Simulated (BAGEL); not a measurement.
# Cl2H2NSi (SMILES [NH][SiH](Cl)Cl): UHF/6-31G(d) (density fitting with qzvpp-jkfit, spherical functions)

What is the vertical electron affinity of Cl2H2NSi at UHF/6-31G* (density fitting with qzvpp-jkfit, spherical functions)? 

The calculation is run with BAGEL 1.2.2.

## (1) The structure to begin with

Cl2H2NSi: 6 atoms, total charge 0, spin state doublet. SMILES: `[NH][SiH](Cl)Cl`. The coordinates come from a PBE0-D4/def2-TZVP relaxation.

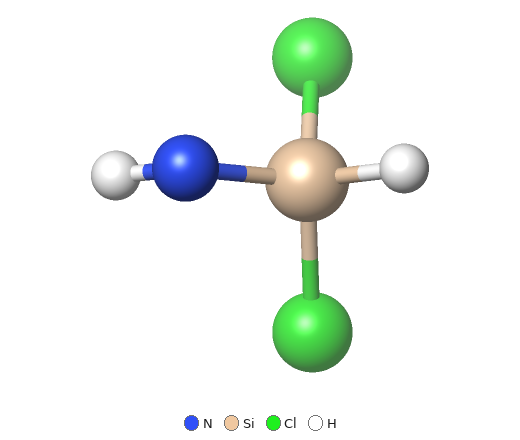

Viewed from a chosen angle; nitrogen blue, silicon light orange, chlorine green, hydrogen white.

## (2) A single-point energy at UHF/6-31G(d) (density fitting with qzvpp-jkfit, spherical functions)

Input file calc.json:

```json
{ "bagel": [

{
  "title": "molecule",
  "basis": "6-31gs.json",
  "df_basis": "qzvpp-jkfit",
  "angstrom": "true",
  "geometry": [
    { "atom": "N", "xyz": [       1.403700,      -0.215500,      -0.163600 ] },
    { "atom": "Si", "xyz": [      -0.241000,       0.041900,       0.320800 ] },
    { "atom": "Cl", "xyz": [      -0.912300,       1.791200,      -0.492500 ] },
    { "atom": "Cl", "xyz": [      -1.382400,      -1.527300,      -0.317200 ] },
    { "atom": "H", "xyz": [       1.520600,      -0.288300,      -1.176900 ] },
    { "atom": "H", "xyz": [      -0.346400,       0.133900,       1.783200 ] }
  ]
},

{
  "title": "uhf",
  "nopen": 1
},

{
  "title": "print",
  "file": "orbitals.molden",
  "orbitals": "true"
}

]}
```

The basis set 6-31G* is read from a file made from the Basis Set Exchange's data (not shown).

On the command line:

```console
$ BAGEL_NUM_THREADS=1 BAGEL calc.json > calc.out
```

The program printed:

```text
* using 1 threads per process

  ===============================================================
  ===============================================================

  *** Geometry ***

  { "atom" : "N", "xyz" : [      2.652609,     -0.407236,     -0.309159 ] },
  { "atom" : "Si", "xyz" : [     -0.455424,      0.079180,      0.606224 ] },
  { "atom" : "Cl", "xyz" : [     -1.723997,      3.384877,     -0.930690 ] },
  { "atom" : "Cl", "xyz" : [     -2.612357,     -2.886179,     -0.599421 ] },
  { "atom" : "H", "xyz" : [      2.873518,     -0.544808,     -2.224019 ] },
  { "atom" : "H", "xyz" : [     -0.654601,      0.253034,      3.369760 ] },

  Number of auxiliary basis functions:      497

  Since a DF basis is specified, we compute 2- and 3-index integrals:
    o Being stored without compression. Storage requirement is 0.021 GB

  Number of basis functions:       72
  Number of electrons      :       57

    * METHOD: MOLECULE                             0.24

  *** Open-shell HF ***

  === Nuclear Repulsion ===
   264.8061875089

      * DIIS with orbital gradients will be used.

  === UHF iteration (6-31gs.json) ===
      0      -1263.42025378          0.02946789           0.16
      1      -1263.53551522          0.01413578           0.16
      2      -1263.55997006          0.00699328           0.16
      3      -1263.56614410          0.00087287           0.16
      4      -1263.56663976          0.00020814           0.16
      5      -1263.56667640          0.00007496           0.16
      6      -1263.56669414          0.00002008           0.16
      7      -1263.56669818          0.00000743           0.16
      8      -1263.56669940          0.00000355           0.16
      9      -1263.56669986          0.00000095           0.16
     10      -1263.56669991          0.00000029           0.16
     11      -1263.56669991          0.00000014           0.16
     12      -1263.56669991          0.00000008           0.16
     13      -1263.56669991          0.00000006           0.16
     14      -1263.56669991          0.00000004           0.16
     15      -1263.56669991          0.00000004           0.16
     16      -1263.56669991          0.00000003           0.16
     17      -1263.56669991          0.00000001           0.16
     18      -1263.56669991          0.00000001           0.16
    * SCF iteration converged.

    * S^2 (UHF) is 0.7574

    * Permanent dipole moment:
           (   -0.214108,     0.039037,     0.118727) a.u.

    * METHOD: UHF                                  3.23

    * METHOD: PRINT                                0.01

  ===============================================================
```

Run time: 3.9 s. Hardware: 1 thread of Arm Neoverse V2, shared host; peak memory 0.11 GiB.

## (3) The singlet anion, same level

Input file hf.json:

```json
{ "bagel" : [

{
  "title" : "molecule",
  "basis" : "6-31gs.json",
  "df_basis" : "qzvpp-jkfit",
  "angstrom" : true,
  "geometry" : [
    { "atom" : "N", "xyz" : [    1.403700,   -0.215500,   -0.163600 ] },
    { "atom" : "Si", "xyz" : [   -0.241000,    0.041900,    0.320800 ] },
    { "atom" : "Cl", "xyz" : [   -0.912300,    1.791200,   -0.492500 ] },
    { "atom" : "Cl", "xyz" : [   -1.382400,   -1.527300,   -0.317200 ] },
    { "atom" : "H", "xyz" : [    1.520600,   -0.288300,   -1.176900 ] },
    { "atom" : "H", "xyz" : [   -0.346400,    0.133900,    1.783200 ] }
  ]
},
{
  "title" : "hf",
  "charge" : -1
},
{
  "title" : "print",
  "file" : "orbitals.molden",
  "orbitals" : true
}

]}
```

The basis set 6-31G* is read from a file made from the Basis Set Exchange's data (not shown).

On the command line:

```console
$ BAGEL_NUM_THREADS=1 BAGEL hf.json > hf.out
```

The program printed:

```text
* using 1 threads per process

  ===============================================================
  ===============================================================

  *** Geometry ***

  { "atom" : "N", "xyz" : [      2.652609,     -0.407236,     -0.309159 ] },
  { "atom" : "Si", "xyz" : [     -0.455424,      0.079180,      0.606224 ] },
  { "atom" : "Cl", "xyz" : [     -1.723997,      3.384877,     -0.930690 ] },
  { "atom" : "Cl", "xyz" : [     -2.612357,     -2.886179,     -0.599421 ] },
  { "atom" : "H", "xyz" : [      2.873518,     -0.544808,     -2.224019 ] },
  { "atom" : "H", "xyz" : [     -0.654601,      0.253034,      3.369760 ] },

  Number of auxiliary basis functions:      497

  Since a DF basis is specified, we compute 2- and 3-index integrals:
    o Being stored without compression. Storage requirement is 0.021 GB

  Number of basis functions:       72
  Number of electrons      :       57

    * METHOD: MOLECULE                             0.23

  *** RHF ***

  === Nuclear Repulsion ===
   264.8061875089

      * DIIS with orbital gradients will be used.

  === RHF iteration (6-31gs.json) ===
      0      -1263.29787728          0.02381792           0.08
      1      -1263.41450868          0.01901493           0.08
      2      -1263.58281961          0.00156477           0.08
      3      -1263.58458117          0.00034005           0.08
      4      -1263.58473067          0.00008840           0.08
      5      -1263.58473919          0.00002862           0.08
      6      -1263.58474011          0.00001110           0.08
      7      -1263.58474028          0.00000338           0.08
      8      -1263.58474029          0.00000195           0.08
      9      -1263.58474029          0.00000066           0.08
     10      -1263.58474029          0.00000019           0.08
     11      -1263.58474029          0.00000008           0.08
     12      -1263.58474029          0.00000003           0.08
     13      -1263.58474029          0.00000001           0.08
    * SCF iteration converged.

    * Permanent dipole moment:
           (    1.876075,    -0.254384,     0.162445) a.u.

    * METHOD: HF                                   1.23

    * METHOD: PRINT                                0.01

  ===============================================================
```

Run time: 1.6 s. Hardware: 1 thread of Arm Neoverse V2, shared host; peak memory 0.11 GiB.

## (4) Summary of results

At UHF/6-31G* (density fitting with qzvpp-jkfit, spherical functions):

| quantity | value |
| --- | --- |
| doublet Cl2H2NSi: total energy | -1263.56670 Eh |
| doublet Cl2H2NSi: dipole moment | 0.63 D |
| doublet Cl2H2NSi: ⟨S²⟩ | 0.757 |
| singlet anion: total energy | -1263.58474 Eh |
| singlet anion: HOMO energy | -2.94 eV |
| singlet anion: LUMO energy | 9.10 eV |
| singlet anion: HOMO–LUMO gap | 12.04 eV |
| vertical electron affinity (to the singlet anion) | 0.491 eV |

In words: At fixed nuclei the extra electron is bound by 0.49 eV (47.4 kJ/mol). The basis has no diffuse functions, so the error can pass this value.
